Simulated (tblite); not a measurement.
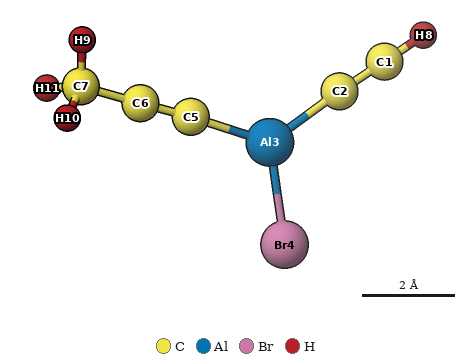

**Figure 1.** The input geometry (ball-and-stick view, seen at a tilt; atoms are numbered from 1 in the order of the input). Sticks mark near contacts. Bond lengths as drawn: Al–Br 2.26 Å, Al–C 1.93 to 1.94 Å, C–C 1.21 to 1.44 Å and C–H 1.05 to 1.09 Å.

## Run report: C5H4AlBr, frequency calculation

- system: C5H4AlBr
- method: GFN2-xTB harmonic vibrations, gas phase (tblite 0.8.0)

It belongs to a series of runs on one base structure; here: H on Al replaced by propynyl.

### Input
```
{"job": {"kind": "ir", "xc": "GFN2-xTB", "basis": "xTB"}, "charge": 0, "multiplicity": 1}
C      3.843284     0.076184     1.471933
C      2.923222     0.113430     0.685294
Al     1.510264     0.172802    -0.639389
Br     2.200724     0.542768    -2.763742
C     -0.383253    -0.050205    -0.370977
C     -1.584140    -0.200026    -0.257933
C     -3.009242    -0.379264    -0.108301
H      4.635011     0.042933     2.168406
H     -3.226341    -0.871974     0.839661
H     -3.393325    -0.992480    -0.923437
H     -3.510780     0.588423    -0.127477
```

The first line tells a small driver script what to run in tblite; the rest is the geometry in Å.

Machine: 1 CPU thread, shared host.

Run as:
```bash
OMP_NUM_THREADS=1 python <driver script> task.json out
```

### The program's output
```
mode    cm-1     km/mol
  1     -34.1      0.03
  2      35.4      0.50
  3      64.0      0.34
  4      64.4      2.27
  5     135.7      0.14
  6     170.0     21.85
  7     228.6     42.78
  8     280.4     47.75
  9     321.0      6.96
 10     324.7      9.70
 11     329.1      1.29
 12     542.2    139.57
 13     628.4    190.74
 14     683.1     47.45
 15     685.6     22.59
 16    1009.1      8.28
 17    1010.5      5.98
 18    1068.1      3.45
 19    1381.3      3.19
 20    1443.5      7.44
 21    1444.0      8.32
 22    2130.6     50.12
 23    2243.2    276.97
 24    3001.4     16.21
 25    3003.2     15.16
 26    3009.6     17.70
 27    3324.5      3.93
```

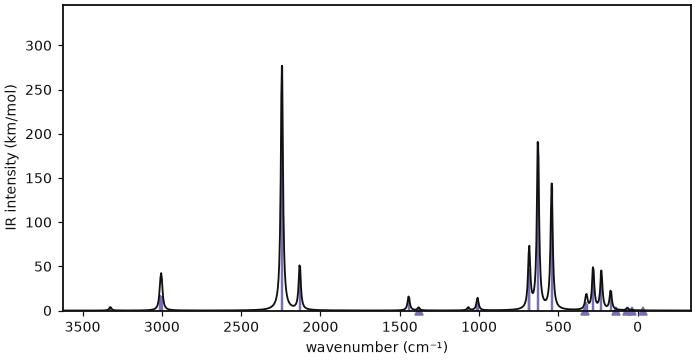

**Figure 2.** Harmonic infrared spectrum, unscaled: sticks (degenerate modes added up, dark ones marked on the axis) with a Lorentzian envelope of 16 cm⁻¹ full width, scaled to the tallest stick; imaginary modes are drawn at negative wavenumbers. 27 modes from 34i to 3324 cm⁻¹, 1 imaginary beyond 8i (34i cm⁻¹): not a clean minimum; so soft a mode can be a shallow saddle, an incomplete relaxation or noise of the force constants. The strongest line is at 2243 cm⁻¹ (277 km/mol).

### Summary

```csv
quantity,value
outcome,converged
total energy,−484.8393 eV
zero-point energy,40.8310 kcal/mol
wall time,0.57 s
peak memory,0.18 GiB
```

Hardware: one thread of Arm Neoverse N1. The machine was shared with other jobs.
